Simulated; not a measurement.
# Cl$_{2}$GeH$_{2}$: what the fields show

Input file:

```
crystal:
  periodic: [false, false, false]
  atoms:
    - { symbol: Ge, position_ang: [0.0, 0.0, 0.0] }
    - { symbol: Cl, position_ang: [1.3501, 0.0, 2.0083] }
    - { symbol: H, position_ang: [1.741, 0.0, 0.178] }
    - { symbol: Cl, position_ang: [-1.0456, 1.8115, -0.7393] }
    - { symbol: H, position_ang: [-0.73, -1.2648, -0.5162] }
basis:
  gaussian: { orbitals: def2-SVP }
hamiltonian:
  xc: { name: BHLYP }
  dispersion: d4
relax:
  f_tol: 0.15
  max_steps: 25
  restrain:
    - { distance: [1, 2], at: 2.57, k: 30.0 }
    - { distance: [0, 1], at: 2.22, k: 30.0 }
    - { distance: [0, 2], at: 1.55, k: 30.0 }
output:
  orbitals: {}
```

Command:

```sh
dft run input.yaml --threads 1 --pin off --max-ram 2048MiB --backend cpu --events-out ev --progress --plain --runs-dir out
```

The fields are those of the run's last geometry, not of the input's.

Not at a stationary point (largest force 1.4 eV/Å).

All numbers below come from RKS BHLYP-D4/def2-SVP.

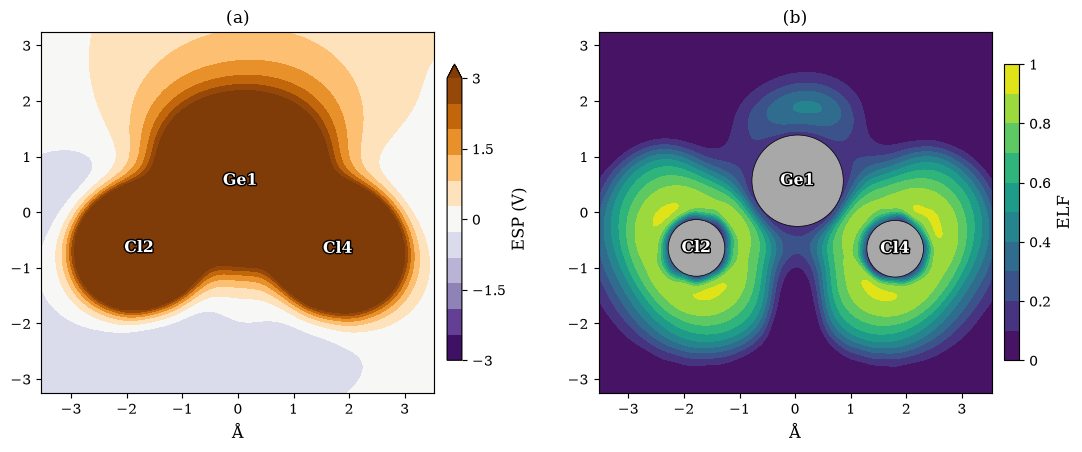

Figure 1. (a) electrostatic potential; (b) ELF on the plane of atoms Cl2, Ge1 and Cl4. Grey discs cover the atomic cores in the ELF map.

**Read the bonding off the picture.**

The plane passes through Ge and Cl nuclei.
Ge–Cl (2.14 Å): the ELF peaks at about 0.85 in the valence shell of Cl, 0.9 Å from its nucleus, and is about 0.65 at the midpoint.
Ge–Cl (2.18 Å): the ELF peaks at about 0.85 in the valence shell of Cl, 0.9 Å from its nucleus, and is about 0.65 at the midpoint.
The ELF also peaks beside Cl2 and Cl4, away from the bonds: lone-pair regions.
In this plane, outside the dense part of the molecule, the potential is most negative (−0.7 V) near Cl2.

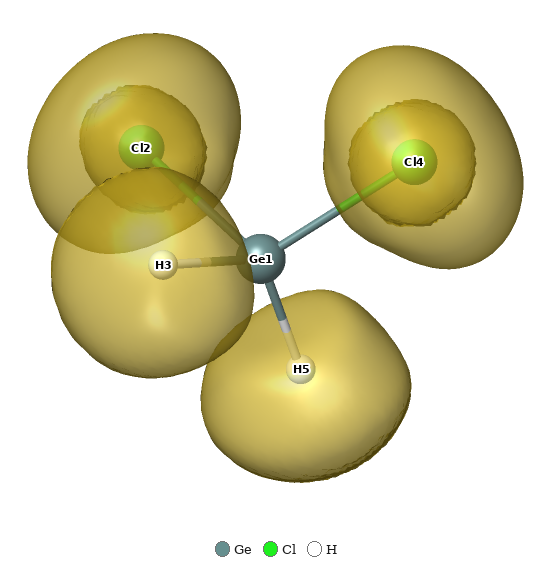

Figure 2. Isosurface of the ELF at 0.75 (yellow), seen at a tilt. Only the valence region is drawn (cores and ρ < 0.01 e/Å³ removed).

**Where are the electrons localised?**

At this value the surface marks out two regions around hydrogen nuclei, one region on Cl in which the atom's valence shell and bonds are merged and one region wrapped around Cl (its valence shell). Along the contacts the grid gives the following. Ge–H (1.52 Å): the ELF climbs to about 1 towards the hydrogen.

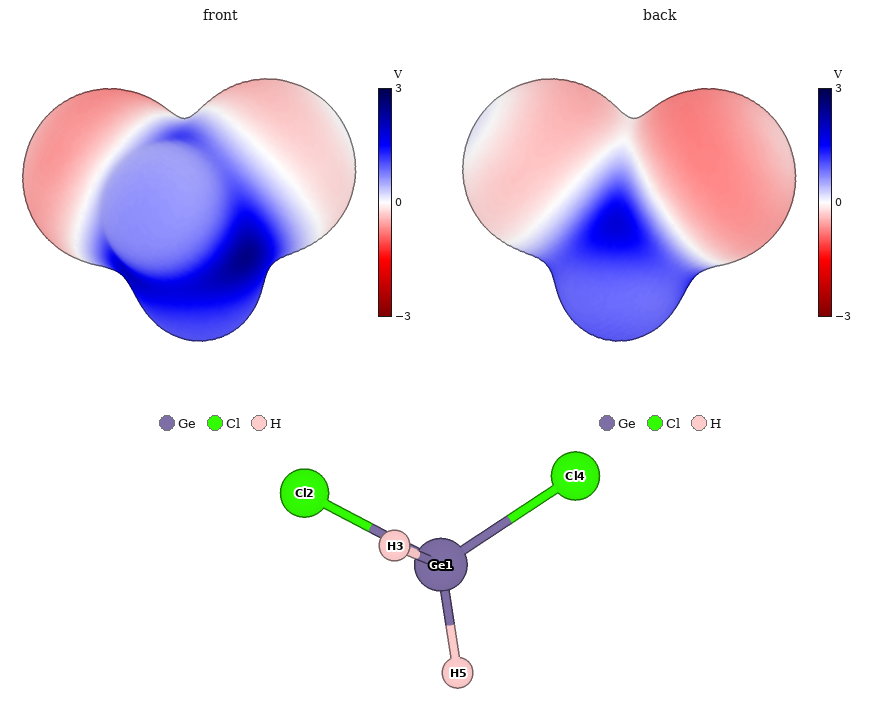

Figure 3. The molecular electrostatic potential painted on the density surface at 0.002 e/bohr³, seen from the front and from behind; red is negative and blue positive. The bare structure is drawn below in the same view.

**Which sites attract a positive test charge, and which a negative one?**

A positive charge is drawn to the negative regions and a negative charge to the positive ones. The most negative region (about −0.7 V, or −16 kcal/mol for a unit charge) lies over Cl2, the most positive (about +2.4 V, or +55 kcal/mol for a unit charge) over Ge1.

The BHLYP-D4/def2-SVP relaxation behind this (5 atoms in its input) took 33 s of wall time on one thread of Arm Neoverse N1, with a peak memory of 0.16 GiB. The host was shared, and the program was a development build.
